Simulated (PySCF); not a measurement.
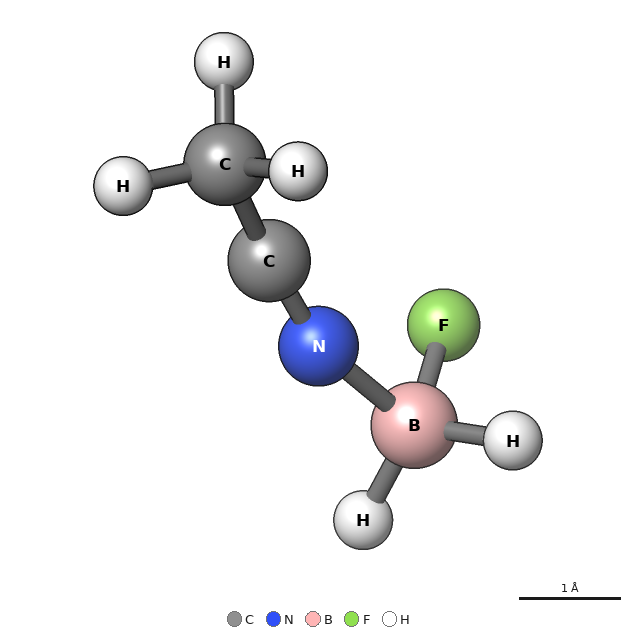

Rendered structure (ball-and-stick style).

Geometry: a frame of a GFN2-xTB molecular-dynamics simulation, not a minimum.

### Which formula does it have?

C2H5BFN, 10 atoms: 2 carbon, 5 hydrogen, 1 boron, 1 fluorine and 1 nitrogen.

### How many bonds of each kind are drawn?

3 C–H, 2 B–H, 1 C–C, 1 C–N, 1 B–N, 1 B–F.

Cost: the PBE0/pcSseg-1 NMR shielding run behind this (10 atoms in its input) needed 23 s on one thread (processor not recorded).
